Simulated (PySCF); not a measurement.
C$_{3}$H$_{11}$ClSi$_{3}$

```yaml
atoms:
  - { symbol: C, position_ang: [-2.9495, 1.3163, 0.8691] }
  - { symbol: C, position_ang: [-2.5803, 0.3010, 0.1086] }
  - { symbol: C, position_ang: [-1.2088, 0.1042, -0.4256] }
  - { symbol: Si, position_ang: [-0.2710, -1.2326, 0.5749] }
  - { symbol: Si, position_ang: [1.9300, -1.3242, -0.1719] }
  - { symbol: Si, position_ang: [3.1800, 0.6122, 0.1053] }
  - { symbol: Cl, position_ang: [2.0878, 2.1979, -0.5648] }
  - { symbol: H, position_ang: [-3.9503, 1.4105, 1.2544] }
  - { symbol: H, position_ang: [-2.2605, 2.1028, 1.1314] }
  - { symbol: H, position_ang: [-3.2907, -0.4781, -0.1376] }
  - { symbol: H, position_ang: [-1.2602, -0.2031, -1.4716] }
  - { symbol: H, position_ang: [-0.6550, 1.0428, -0.3845] }
  - { symbol: H, position_ang: [-0.3547, -0.8653, 1.9964] }
  - { symbol: H, position_ang: [-1.0158, -2.4948, 0.4434] }
  - { symbol: H, position_ang: [1.9925, -1.7241, -1.5895] }
  - { symbol: H, position_ang: [2.6590, -2.4021, 0.5149] }
  - { symbol: H, position_ang: [3.4892, 0.9336, 1.5006] }
  - { symbol: H, position_ang: [4.4494, 0.7092, -0.6184] }
```

Geometry: GFN2-xTB.

Method: PBE0/pcSseg-1, SCF density, gas phase, non-relativistic in PySCF 2.14.0.

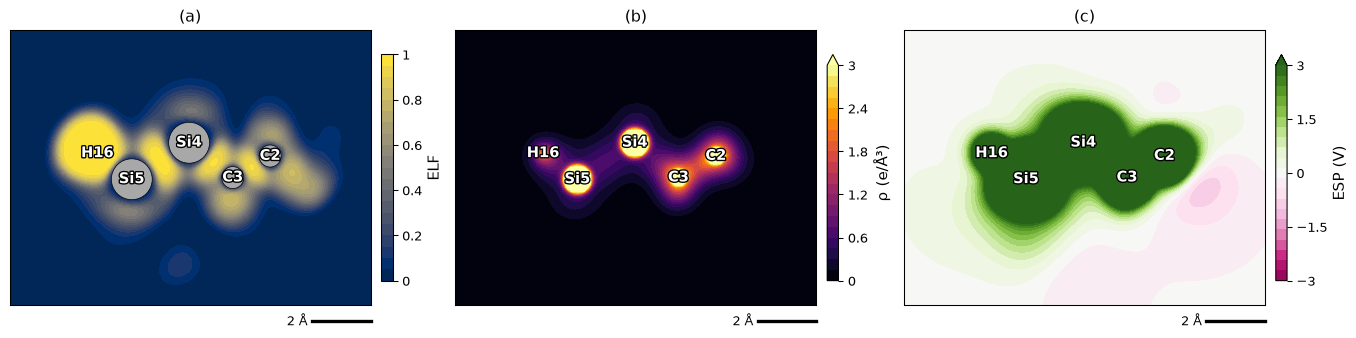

Figure 1. (a) electron localisation function; (b) total electron density; (c) electrostatic potential on the plane of atoms Si4, Si5 and H16. Grey discs cover the atomic cores in the ELF map.

Describe what can be read from this map.

The plane passes through C, Si and H nuclei.
C–Si (1.92 Å): ρ at the midpoint is about 0.88 e/Å³; the ELF peaks at about 0.95 between the atoms; a shared electron pair.
Si–Si (2.33 Å): ρ is about 0.65 e/Å³ halfway; the ELF peaks at about 1 between the atoms (localised, covalent bonding).
C–C (1.48 Å): ρ at the midpoint is about 1.7 e/Å³; the ELF peaks at about 0.95 between the atoms (a shared electron pair).
Si–H (1.47 Å): ρ is about 0.78 e/Å³ halfway; the ELF climbs to about 1 towards the hydrogen, as it does in any bond to H.
In this plane, outside the dense part of the molecule, the potential is most negative (−0.9 V) near C1, which lies off the plane.

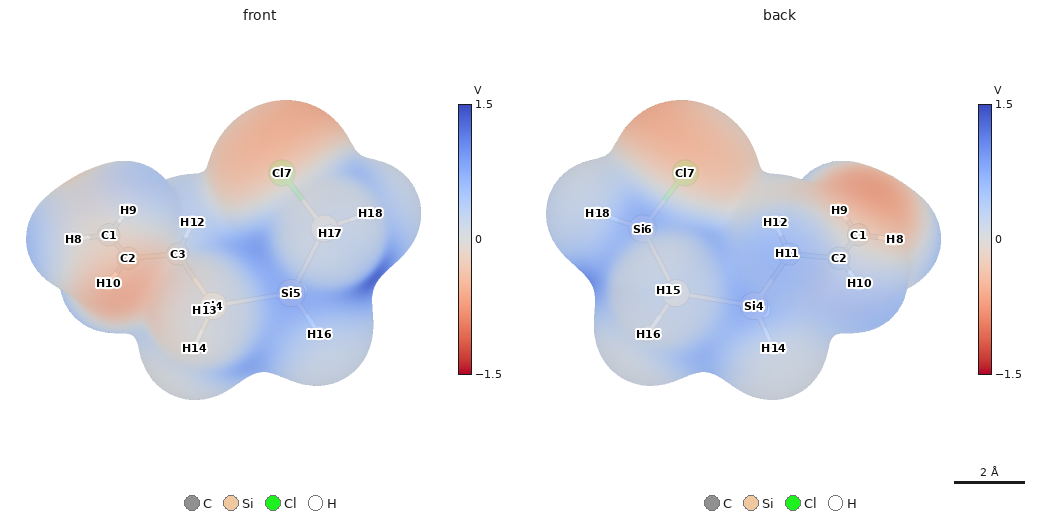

Figure 2. The electrostatic potential painted on the density surface at 0.001 e/bohr³, seen from the front and from behind; the colour scale runs from red (negative) to blue (positive).

Which sites attract a positive test charge, and which a negative one?

A positive charge is drawn to the negative regions and a negative charge to the positive ones. The most negative region (about −0.7 V) lies over the π face of C1 and C2, the most positive (about +1.1 V) over Si6.

The PBE0/pcSseg-1 NMR shielding run behind this (18 atoms in its input) took 81 s (wall time) on one thread of Arm Neoverse N1, with a peak memory of 0.91 GiB. The host was shared with other jobs.
